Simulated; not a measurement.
# Na2Cd: one candidate structure, part 2 of 4

Aim: relax Na2Cd from this start, rutile type (P4_2/mnm, No. 136), and see where it ends.

DFT PBE, scalar-relativistic, plane waves, PAW. Earlier steps stand in the parts before.

### 3 Coarse relaxation

input.yaml reads:

```yaml
crystal:
  lattice:
    - [5.9953484953, 0.0, 0.0]
    - [0.0, 5.9953484953, 0.0]
    - [0.0, 0.0, 3.861609969]
  atoms:
    - { symbol: Na, position: [0.306, 0.306, 0.0] }
    - { symbol: Na, position: [0.194, 0.806, 0.5] }
    - { symbol: Na, position: [0.694, 0.694, 0.0] }
    - { symbol: Na, position: [0.806, 0.194, 0.5] }
    - { symbol: Cd, position: [0.0, 0.0, 0.0] }
    - { symbol: Cd, position: [0.5, 0.5, 0.5] }
basis:
  ecutwfc: 420
kpoints:
  mp_grid: { grid: [4, 4, 4] }
hamiltonian:
  xc: pbe
scf:
  occupations: { method: gaussian, width: 0.1 }
  lower_state_search: "off"
output:
  forces: true
  stress: true
  eigenvalues: true
relax:
  adjacent_minimum: "off"
  f_tol: 0.04
  max_steps: 70
  cell: { stress_tol: 0.4 }
```

Started as:

```sh
$ dft run input.yaml --threads 1 --pin off --max-ram 2560MiB --backend cpu --events-out ev --progress --plain --runs-dir out
```

The program printed:

```text
Warning: RAYON_NUM_THREADS=1 ignored (pool sized by the plan → 1); use --threads N
Engine: dft, aarch64-unknown-linux-gnu
Pseudopotentials: kind: paw
Pseudopotential: Na, paw, valence charge 9, recommended cutoff 420 eV (normal), Na.paw
Pseudopotential: Cd, paw, valence charge 20, recommended cutoff 420 eV (normal), Cd.paw
Functional definition: PBE
  parameter kappa = 0.804
  parameter beta = 0.06672455060314922
  exchange = pbe_x(kappa = kappa, mu = beta*pi^2/3)
  correlation = pbe_c(beta = beta)
Crystal: 6 atoms, lattice volume = 138.802 Å³
Basis set: ecut = 420 eV, 2721 PW (Γ), exchange–correlation on 90×90×54 points (8 copies of the dense FFT grid, shifted against one another)
Bands: 46, of which v1, the nominal top of the filled ones, is band 38 counted from 1 (37 counted from 0)
Symmetry: 16 space group operations
Space group: P42/mnm (ITA 136), of the structure as read, at distance tolerance 5.2e-5 Å
k-points: 18 of 64
Non-local potential: Na, projectors of the file, l = 0: 3, l = 1: 2, l = 2: 1
Non-local potential: Cd, projectors of the file, l = 0: 3, l = 1: 2, l = 2: 2, l = 3: 1
PAW form: soft (Blöchl's): semilocal exchange-correlation on the pseudo side does not see the compensation charge
PAW one-centre angular grid: Na, 110 points (default); XC on 64 Gauss nodes
PAW one-centre angular grid: Cd, 590 points (default); XC on 64 Gauss nodes
Initial density: superposition of atomic densities (neutral atoms: chi_scale 0, normalization atom), corrected by the library's trained network
Initial wavefunctions: pseudopotential atomic-orbital guess
Functional: x = pbe(κ = 0.804, μ = 0.2195149727645171), c = pbe(β = 0.06672455060314922)
SCF iter   1: F=—  HF=-22450.420504 eV  |F-HF|=—  |Δ(HF+E_count)|=         —  Δρ=3.40e-3  dr2=2.98e-2  ethr=1.77e-3  ⟨swp⟩=7.9  Hψ=3159  notcnv=0  defer=2
preconditioner: auto → LDOS  [insulator: Δε(μ)=0.155 eV  Ē_g=10.833 eV  σ=0.100 eV  W_gap=0.70  n_scr=38 (ndim 8)  ℏωp=16.7 eV  f_vac=0.052  D(μ)=1.94/eV (n_scr^D=8)  ε∞_Penn≈3.4  β→1.0]
SCF iter   2: F=—  HF=-22450.418597 eV  |F-HF|=—  |Δ(HF+E_count)|=   1.91e-3  Δρ=4.54e-3  dr2=2.11e-2  ethr=3.91e-5  ⟨swp⟩=2.0  Hψ=1753  notcnv=0  defer=44
SCF iter   3: F=—  HF=-22450.411787 eV  |F-HF|=—  |Δ(HF+E_count)|=   6.81e-3  Δρ=8.55e-4  dr2=1.16e-3  ethr=2.78e-5  ⟨swp⟩=2.0  Hψ=1467  notcnv=0  defer=44
SCF iter   4: F=—  HF=-22450.411508 eV  |F-HF|=—  |Δ(HF+E_count)|=   2.79e-4  Δρ=1.64e-4  dr2=6.10e-5  ethr=1.53e-6  ⟨swp⟩=2.0  Hψ=1045  notcnv=0  defer=42
SCF iter   5: F=—  HF=-22450.411523 eV  |F-HF|=—  |Δ(HF+E_count)|=   1.56e-5  Δρ=5.13e-5  dr2=3.43e-6  ethr=8.02e-8  ⟨swp⟩=2.0  Hψ=1251  notcnv=0  defer=42
SCF iter   6: F=—  HF=-22450.411524 eV  |F-HF|=—  |Δ(HF+E_count)|=   4.54e-8  Δρ=1.01e-5  dr2=1.21e-7  ethr=4.51e-9  ⟨swp⟩=2.0  Hψ=1325  notcnv=0  defer=42
SCF iter   7: F=-22450.411524 eV  HF=-22450.411524 eV  |F-HF|=7.44e-9  |Δ(HF+E_count)|=   1.10e-7  Δρ=2.32e-6  dr2=5.48e-9  ethr=1.32e-10  ⟨swp⟩=8.8  Hψ=3145  notcnv=0
SCF 1 converged in 7 iterations: F = -22450.411524 eV  dr2 = 5.48e-9
relax step   1: F+E_penalty+E_count = -22450.41152363 eV  Δ(F+E_penalty+E_count) = +0.000e0 eV  max|allowed force component| = 5.786e-1 eV/Å  Δτ_max = 0.0000 Å  P = +16.609 GPa  Ω = 138.802 Å³  (7 SCF iters, dr2 threshold 1.00e-7 eV, accepted)
Crystal: 6 atoms, lattice volume = 158.822 Å³
Basis set: ecut = 420 eV, 3097 PW (Γ), exchange–correlation on 90×90×54 points (8 copies of the dense FFT grid, shifted against one another)
Initial density: handed on by an earlier stage of this run
Initial wavefunctions: those handed on with the density
iter 1 solved again at ethr=7.80e-5 eV; its pass at ethr=3.10e-3 eV (dr2=5.93e-2 eV) is discarded
SCF iter   1: F=—  HF=-22452.105744 eV  |F-HF|=—  |Δ(HF+E_count)|=         —  Δρ=5.19e-3  dr2=6.04e-2  ethr=7.80e-5  ⟨swp⟩=1.2  Hψ=4030  notcnv=0
preconditioner: auto → LDOS  [insulator: Δε(μ)=0.124 eV  Ē_g=10.673 eV  σ=0.100 eV  W_gap=0.60  n_scr=38 (ndim 8)  ℏωp=15.6 eV  f_vac=0.067  D(μ)=1.80/eV (n_scr^D=8)  ε∞_Penn≈3.1  β→1.0]
SCF iter   2: F=—  HF=-22452.105392 eV  |F-HF|=—  |Δ(HF+E_count)|=   3.53e-4  Δρ=7.30e-3  dr2=6.56e-2  ethr=7.80e-5  ⟨swp⟩=2.0  Hψ=1656  notcnv=0
SCF iter   3: F=—  HF=-22452.083046 eV  |F-HF|=—  |Δ(HF+E_count)|=   2.23e-2  Δρ=4.85e-4  dr2=4.64e-4  ethr=7.80e-5  ⟨swp⟩=2.0  Hψ=1570  notcnv=0  defer=2
SCF iter   4: F=—  HF=-22452.083092 eV  |F-HF|=—  |Δ(HF+E_count)|=   4.54e-5  Δρ=1.93e-4  dr2=4.91e-5  ethr=6.11e-7  ⟨swp⟩=2.3  Hψ=1324  notcnv=0  defer=2
SCF iter   5: F=—  HF=-22452.083109 eV  |F-HF|=—  |Δ(HF+E_count)|=   1.76e-5  Δρ=6.84e-5  dr2=5.26e-6  ethr=6.46e-8  ⟨swp⟩=2.0  Hψ=1349  notcnv=0  defer=2
SCF iter   6: F=-22452.083110 eV  HF=-22452.083110 eV  |F-HF|=2.20e-7  |Δ(HF+E_count)|=   7.97e-7  Δρ=1.20e-5  dr2=2.28e-7  ethr=7.89e-10  ⟨swp⟩=6.4  Hψ=3401  notcnv=0
SCF 2 converged in 6 iterations: F = -22452.083110 eV  dr2 = 2.28e-7
relax step   2: F+E_penalty+E_count = -22452.08311042 eV  Δ(F+E_penalty+E_count) = -1.672e0 eV  max|allowed force component| = 2.835e-1 eV/Å  Δτ_max = 0.0387 Å  P = +9.351 GPa  Ω = 158.822 Å³  energy of the carried Pulay correction = -2.664e-3 eV  (6 SCF iters, dr2 threshold 6.00e-7 eV, accepted)
Crystal: 6 atoms, lattice volume = 178.298 Å³
Basis set: ecut = 420 eV, 3449 PW (Γ), exchange–correlation on 90×90×54 points (8 copies of the dense FFT grid, shifted against one another)
iter 1 solved again at ethr=6.20e-5 eV; its pass at ethr=3.10e-3 eV (dr2=4.71e-2 eV) is discarded
SCF iter   1: F=—  HF=-22453.027993 eV  |F-HF|=—  |Δ(HF+E_count)|=         —  Δρ=4.28e-3  dr2=4.79e-2  ethr=6.20e-5  ⟨swp⟩=1.1  Hψ=3845  notcnv=0
preconditioner: auto → LDOS  [metal: Δε(μ)=0.097 eV  Ē_g=10.289 eV  σ=0.100 eV  W_gap=0.48  n_scr=38 (ndim 8)  ℏωp=14.7 eV  f_vac=0.097  D(μ)=1.88/eV (n_scr^D=8)  β→1.0]
SCF iter   2: F=—  HF=-22453.025936 eV  |F-HF|=—  |Δ(HF+E_count)|=   2.06e-3  Δρ=5.91e-3  dr2=4.84e-2  ethr=6.20e-5  ⟨swp⟩=2.0  Hψ=1656  notcnv=0
SCF iter   3: F=—  HF=-22453.009452 eV  |F-HF|=—  |Δ(HF+E_count)|=   1.65e-2  Δρ=3.83e-4  dr2=4.17e-4  ethr=6.20e-5  ⟨swp⟩=2.0  Hψ=1504  notcnv=0
SCF iter   4: F=—  HF=-22453.009460 eV  |F-HF|=—  |Δ(HF+E_count)|=   7.92e-6  Δρ=1.66e-4  dr2=4.14e-5  ethr=5.49e-7  ⟨swp⟩=2.6  Hψ=1306  notcnv=0
SCF iter   5: F=—  HF=-22453.009474 eV  |F-HF|=—  |Δ(HF+E_count)|=   1.43e-5  Δρ=5.72e-5  dr2=4.68e-6  ethr=5.45e-8  ⟨swp⟩=2.0  Hψ=1347  notcnv=0
SCF iter   6: F=-22453.009476 eV  HF=-22453.009476 eV  |F-HF|=1.82e-7  |Δ(HF+E_count)|=   1.92e-6  Δρ=8.95e-6  dr2=1.72e-7  ethr=7.89e-10  ⟨swp⟩=6.6  Hψ=3185  notcnv=0
SCF 3 converged in 6 iterations: F = -22453.009476 eV  dr2 = 1.72e-7
relax step   3: F+E_penalty+E_count = -22453.00947632 eV  Δ(F+E_penalty+E_count) = -9.264e-1 eV  max|allowed force component| = 1.418e-1 eV/Å  Δτ_max = 0.0361 Å  P = +5.063 GPa  Ω = 178.298 Å³  energy of the carried Pulay correction = -4.936e-3 eV  (6 SCF iters, dr2 threshold 6.00e-7 eV, accepted)
[... from here on, the SCF cycles and remarks between the steps are left out ...]
relax step   4: F+E_penalty+E_count = -22453.48183271 eV  Δ(F+E_penalty+E_count) = -4.724e-1 eV  max|allowed force component| = 6.778e-2 eV/Å  Δτ_max = 0.0389 Å  P = +1.970 GPa  Ω = 196.652 Å³  energy of the carried Pulay correction = -6.840e-3 eV  (6 SCF iters, dr2 threshold 6.00e-7 eV, accepted)
relax step   5: F+E_penalty+E_count = -22453.61787866 eV  Δ(F+E_penalty+E_count) = -1.360e-1 eV  max|allowed force component| = 1.625e-2 eV/Å  Δτ_max = 0.0603 Å  P = -0.637 GPa  Ω = 209.412 Å³  energy of the carried Pulay correction = -8.048e-3 eV  (6 SCF iters, dr2 threshold 6.00e-7 eV, accepted)
relax step   6: F+E_penalty+E_count = -22453.63786000 eV  Δ(F+E_penalty+E_count) = -1.998e-2 eV  max|allowed force component| = 1.021e-2 eV/Å  Δτ_max = 0.0182 Å  P = -0.392 GPa  Ω = 205.911 Å³  energy of the carried Pulay correction = -7.725e-3 eV  (5 SCF iters, dr2 threshold 6.00e-7 eV, accepted)
relax step   7: F+E_penalty+E_count = -22453.65857437 eV  Δ(F+E_penalty+E_count) = -2.071e-2 eV  max|allowed force component| = 7.204e-3 eV/Å  Δτ_max = 0.0439 Å  P = -0.101 GPa  Ω = 198.825 Å³  energy of the carried Pulay correction = -7.052e-3 eV  (6 SCF iters, dr2 threshold 6.00e-7 eV, accepted)
relax step   8: F+E_penalty+E_count = -22453.92671502 eV  Δ(F+E_penalty+E_count) = -2.681e-1 eV  max|allowed force component| = 8.140e-3 eV/Å  Δτ_max = 0.0000 Å  P = +2.158 GPa  Ω = 198.825 Å³  stress off target by 3.05e0 GPa  SCF on the basis re-selected at this cell (its energy is not comparable with the rows above)  (8 SCF iters)
relax step   9: F+E_penalty+E_count = -22454.14691299 eV  Δ(F+E_penalty+E_count) = -2.202e-1 eV  max|allowed force component| = 4.429e-2 eV/Å  Δτ_max = 0.0575 Å  P = +1.338 GPa  Ω = 205.991 Å³  energy of the carried Pulay correction = -8.268e-4 eV  (7 SCF iters, dr2 threshold 6.00e-7 eV, accepted)
relax step  10: F+E_penalty+E_count = -22454.25483337 eV  Δ(F+E_penalty+E_count) = -1.079e-1 eV  max|allowed force component| = 2.497e-2 eV/Å  Δτ_max = 0.0103 Å  P = +0.331 GPa  Ω = 220.244 Å³  energy of the carried Pulay correction = -3.038e-3 eV  (6 SCF iters, dr2 threshold 6.00e-7 eV, accepted)
relax step  11: F+E_penalty+E_count = -22454.26225497 eV  Δ(F+E_penalty+E_count) = -7.422e-3 eV  max|allowed force component| = 2.730e-4 eV/Å  Δτ_max = 0.0123 Å  P = +0.011 GPa  Ω = 226.366 Å³  energy of the carried Pulay correction = -4.285e-3 eV  (6 SCF iters, dr2 threshold 5.20e-7 eV, accepted)
Basis set: ecut = 420 eV, 4421 PW (Γ), exchange–correlation on 108×108×50 points (8 copies of the dense FFT grid, shifted against one another)
iter 1 solved again at ethr=5.86e-8 eV; its pass at ethr=3.10e-3 eV (dr2=4.45e-5 eV) is discarded
SCF iter   1: F=—  HF=-22454.249113 eV  |F-HF|=—  |Δ(HF+E_count)|=         —  Δρ=4.74e-4  dr2=1.60e-4  ethr=5.86e-8  ⟨swp⟩=3.1  Hψ=5249  notcnv=0
eigensolver tolerance schedule calibrated: the retry pair's looser diagonalisation under-reported the residual by θ = 0.72 (0.15/decade); ethr = c·dr2/N_el runs at the constant in force after the calibration composes with the one it found (an armed cap, an earlier calibration), c = 4.3e-2
preconditioner: auto → LDOS  [metal: Δε(μ)=0.048 eV  Ē_g=9.302 eV  σ=0.100 eV  W_gap=0.26  n_scr=42 (ndim 8)  ℏωp=13.1 eV  f_vac=0.199  D(μ)=4.23/eV (n_scr^D=22)  β→1.0]
SCF iter   2: F=—  HF=-22454.267733 eV  |F-HF|=—  |Δ(HF+E_count)|=   1.86e-2  Δρ=7.87e-5  dr2=4.08e-5  ethr=5.86e-8  ⟨swp⟩=2.7  Hψ=1398  notcnv=0
SCF iter   3: F=—  HF=-22454.267666 eV  |F-HF|=—  |Δ(HF+E_count)|=   6.74e-5  Δρ=4.13e-5  dr2=1.41e-5  ethr=2.30e-8  ⟨swp⟩=2.0  Hψ=1372  notcnv=0
SCF iter   4: F=—  HF=-22454.267701 eV  |F-HF|=—  |Δ(HF+E_count)|=   3.53e-5  Δρ=2.77e-5  dr2=8.07e-6  ethr=7.95e-9  ⟨swp⟩=2.9  Hψ=1373  notcnv=0
SCF iter   5: F=—  HF=-22454.267705 eV  |F-HF|=—  |Δ(HF+E_count)|=   4.10e-6  Δρ=1.45e-5  dr2=8.88e-7  ethr=4.55e-9  ⟨swp⟩=2.0  Hψ=1074  notcnv=0
SCF iter   6: F=—  HF=-22454.267705 eV  |F-HF|=—  |Δ(HF+E_count)|=   3.76e-7  Δρ=6.28e-6  dr2=2.43e-7  ethr=5.02e-10  ⟨swp⟩=2.7  Hψ=1503  notcnv=0
SCF iter   7: F=—  HF=-22454.267705 eV  |F-HF|=—  |Δ(HF+E_count)|=   3.45e-7  Δρ=8.63e-7  dr2=4.08e-9  ethr=1.37e-10  ⟨swp⟩=2.0  Hψ=1084  notcnv=0
SCF iter   8: F=-22454.267705 eV  HF=-22454.267705 eV  |F-HF|=1.60e-10  |Δ(HF+E_count)|=   6.90e-9  Δρ=1.67e-7  dr2=9.60e-11  ethr=2.17e-12  ⟨swp⟩=4.8  Hψ=2460  notcnv=0
SCF 12 converged in 8 iterations: F = -22454.267705 eV  dr2 = 9.60e-11
relax step  12: F+E_penalty+E_count = -22454.26770498 eV  Δ(F+E_penalty+E_count) = -5.450e-3 eV  max|allowed force component| = 3.545e-4 eV/Å  Δτ_max = 0.0000 Å  P = +0.047 GPa  Ω = 226.366 Å³  stress off target by 1.05e-1 GPa  SCF on the basis re-selected at this cell (its energy is not comparable with the rows above)  (8 SCF iters)
basis re-selected at this cell: Δ(F+E_penalty+E_count) = -5.450e-3 eV, ΔP = +0.036 GPa vs the last step (what re-selecting the basis moved, of the pressure what is left beyond the Pulay correction that the steps carried, after the strain that the cell walked since its last selection, with what the two solves' SCF thresholds leave and, on support functions, any second-order correction that the steps lacked; it is no measure of the basis error at this ecutwfc). The dense FFT grid was sized anew with the basis: this SCF ran on 54×54×25 points, the steps before it on 50×50×27, so part of this shift can come from that change (see relax.cell in the input reference). This SCF's stress stands 1.05e-1 GPa from its target on what of the cell is left free (relax.cell.stress_tol is 4.00e-1 GPa) and its largest allowed force component is 3.54e-4 eV/Å (relax.f_tol is 4.00e-2 eV/Å): within both
SCF converged after 8 iterations
Free energy (F): -22454.267705 eV
Harris-Foulkes:  -22454.267705 eV  (|F-HF|=1.60e-10)
Internal energy: -22454.245993 eV  (E = F + TS)
E sigma→0 (E₀):  -22454.256849 eV
Entropy (-TS):   -0.021712 eV (-3.619 meV/atom)
Fermi energy:    3.053386 eV
--- Per-component energies (eV) ---
  E_band       = -2134.283092
  E_kinetic    = 1491.099424
  E_local      = -15462.543328  (includes V_loc(G=0)·N_el)
  E_nonlocal   = 522.979360
  E_hartree    = 6595.413643
  E_xc         = -507.081101
  E_vxc        = -640.454860  (∫ρ·V_xc dr)
  E_paw        = -9216.332507  (= ΣΔE_a)
  E_vpaw       = -1236.191383  (= ΣTr[D̂ρ^β])
  E_aug_tail   = -0.000121  (compensation charges beyond the density's cutoff)
  E_ewald      = -5877.781363
  E_smearing   = -0.021712  (= −TS)
  E_closure    = 0.000000  (closes the sum)
  Σ components = -22454.267705   (vs F -22454.267705, Δ=0.00e0)
--- Forces (eV/Å), atoms counted from 1 ---
  atom   1  Na     0.00035448     0.00035448     0.00000000
  atom   2  Na    -0.00035448     0.00035448     0.00000000
  atom   3  Na    -0.00035448    -0.00035448     0.00000000
  atom   4  Na     0.00035448    -0.00035448     0.00000000
  atom   5  Cd    -0.00000000    -0.00000000     0.00000000
  atom   6  Cd     0.00000000     0.00000000     0.00000000
  max |Σ_I F_I| component: 1.08e-19 eV/Å
--- Stress (GPa, compression-positive) ---
        0.104759       0.000000       0.000000
        0.000000       0.104759       0.000000
        0.000000       0.000000      -0.069181
  P = ⅓ Tr σ = 0.0468 GPa (0.468 kbar)
--- Band table (eV; the first three rows and the last of 18) ---
  k-point 0: bands = ["-99.4881", "-99.4881", "-60.5655", "-60.5655", "-60.5577", "-60.5577", "-60.4774", "-60.4774", "-49.5768", "-49.5767", "-49.5767", "-49.5766", "-21.5084", "-21.5058", "-21.5058", "-21.5025", "-21.4945", "-21.4913", "-21.4907", "-21.4907", "-21.4898", "-21.4895", "-21.4895", "-21.4876", "-5.4615", "-5.4413", "-5.4112", "-5.4061", "-5.3947", "-5.3895", "-5.2571", "-5.2571", "-5.2251", "-5.2251", "-1.5142", "-0.6683", "2.0932", "2.0932", "3.6878", "3.8415", "3.8415", "4.2880", "5.6629", "9.1559", "9.1559", "9.5266"]
  k-point 1: bands = ["-99.4880", "-99.4880", "-60.5654", "-60.5654", "-60.5576", "-60.5576", "-60.4785", "-60.4785", "-49.5763", "-49.5762", "-49.5762", "-49.5761", "-21.5063", "-21.5044", "-21.5044", "-21.5037", "-21.5031", "-21.5031", "-21.5027", "-21.5022", "-21.4919", "-21.4885", "-21.4885", "-21.4871", "-5.4388", "-5.4221", "-5.3842", "-5.3806", "-5.3281", "-5.3281", "-5.2929", "-5.2929", "-5.2783", "-5.2781", "-0.7889", "0.0053", "2.8535", "2.8535", "4.3535", "4.5149", "4.5149", "4.9283", "5.4540", "6.4460", "6.5333", "8.7541"]
  k-point 2: bands = ["-99.4880", "-99.4880", "-60.5654", "-60.5654", "-60.5575", "-60.5575", "-60.4795", "-60.4795", "-49.5758", "-49.5758", "-49.5758", "-49.5758", "-21.5157", "-21.5157", "-21.5155", "-21.5155", "-21.5030", "-21.5030", "-21.5029", "-21.5029", "-21.4880", "-21.4880", "-21.4875", "-21.4875", "-5.4196", "-5.4196", "-5.3964", "-5.3964", "-5.3727", "-5.3727", "-5.3584", "-5.3584", "-5.1413", "-5.1413", "1.1153", "1.1153", "2.9352", "2.9352", "4.5571", "4.5571", "5.0466", "5.0466", "6.3660", "6.3660", "7.0609", "7.0609"]
  k-point 17: bands = ["-99.4880", "-99.4880", "-60.5654", "-60.5654", "-60.5575", "-60.5575", "-60.4795", "-60.4795", "-49.5758", "-49.5758", "-49.5758", "-49.5758", "-21.5159", "-21.5159", "-21.5158", "-21.5158", "-21.5029", "-21.5029", "-21.5027", "-21.5027", "-21.4878", "-21.4878", "-21.4875", "-21.4875", "-5.4197", "-5.4197", "-5.3965", "-5.3965", "-5.3724", "-5.3724", "-5.3585", "-5.3585", "-5.1411", "-5.1411", "1.2223", "1.2223", "2.8858", "2.8858", "4.0978", "4.0978", "4.4430", "4.4430", "7.3412", "7.3412", "7.5981", "7.5981"]
--- Relaxed structure (10 steps of the walk, 10 accepted, 2 SCFs on fresh bases) ---
  F+E_penalty+E_count = -22454.26770498 eV   max|allowed force component| = 3.545e-4 eV/Å   (the final SCF, on the basis selected at the relaxed cell)
  cell:  # Å, volume = 226.3661 Å³
    - [7.890246574907987, -1.8398246902664134e-33, 0.0]
    - [1.2377002461792235e-32, 7.890246574907987, 0.0]
    - [0.0, 0.0, 3.6360528526104297]
  atoms:
    - { symbol: Na, position: [0.27160068379584845, 0.27160068379584845, 0.0] }
    - { symbol: Na, position: [0.22839931620415158, 0.7716006837958487, 0.5] }
    - { symbol: Na, position: [0.7283993162041514, 0.7283993162041514, 0.0] }
    - { symbol: Na, position: [0.7716006837958487, 0.22839931620415158, 0.5] }
    - { symbol: Cd, position: [7.71586384494236e-19, 3.8579319224711938e-19, 0.0] }
    - { symbol: Cd, position: [0.5, 0.5, 0.5] }
```

Run time: 88 s. Hardware: 1 thread of Arm Neoverse V2, shared host; peak memory 0.49 GiB.

Step by step:

| step | E - E(step 1) (eV/cell) | largest force component (eV/Å) | pressure (GPa) | volume (Å³) |
| --- | --- | --- | --- | --- |
| 1 | 0.0000 | 0.5786 | 16.61 | 138.80 |
| 2 | -1.6716 | 0.2835 | 9.35 | 158.82 |
| 3 | -2.5980 | 0.1418 | 5.06 | 178.30 |
| 4 | -3.0703 | 0.0678 | 1.97 | 196.65 |
| 5 | -3.2064 | 0.0163 | -0.64 | 209.41 |
| 6 | -3.2263 | 0.0102 | -0.39 | 205.91 |
| 7 | -3.2471 | 0.0072 | -0.10 | 198.83 |
| 8 | -3.5152 | 0.0081 | 2.16 | 198.83 |
| 9 | -3.7354 | 0.0443 | 1.34 | 205.99 |
| 10 | -3.8433 | 0.0250 | 0.33 | 220.24 |
| 11 | -3.8507 | 0.0003 | 0.01 | 226.37 |
| 12 | -3.8562 | 0.0004 | 0.05 | 226.37 |

Step 1 is the start. Steps 8, 12 each repeat the geometry before them on a plane-wave basis chosen anew, so the energy can jump there without any move.

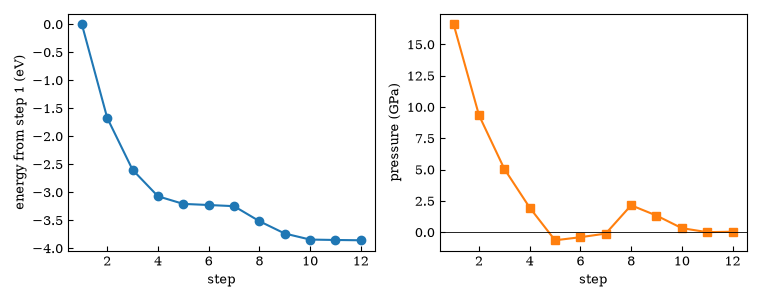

Energy and pressure along the relaxation.

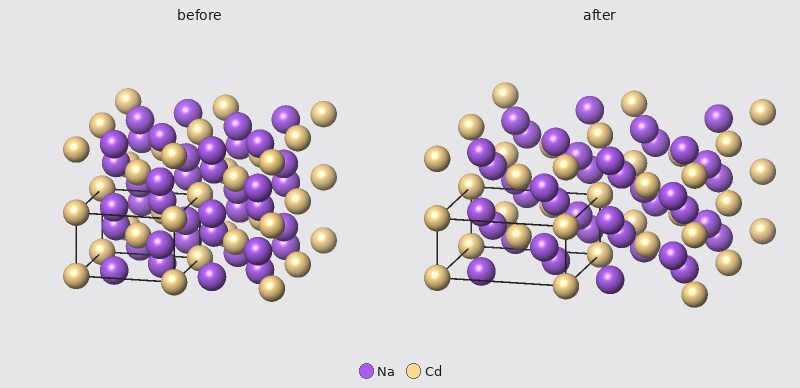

Before and after, at one scale.

|  | before | after | change |
| --- | --- | --- | --- |
| a (Å) | 5.995 | 7.890 | +31.6 % |
| b (Å) | 5.995 | 7.890 | +31.6 % |
| c (Å) | 3.862 | 3.636 | -5.8 % |
| volume (Å³/atom) | 23.13 | 37.73 | +63.1 % |
| shortest distance (Å) | 2.536 | 3.031 | +19.5 % |
| space group (0.01 Å) | P4_2/mnm | P4_2/mnm | same |

The run keeps the 16 symmetry operations of the start, so it could not have lowered the symmetry.

(Continued in part 3 of 4.)
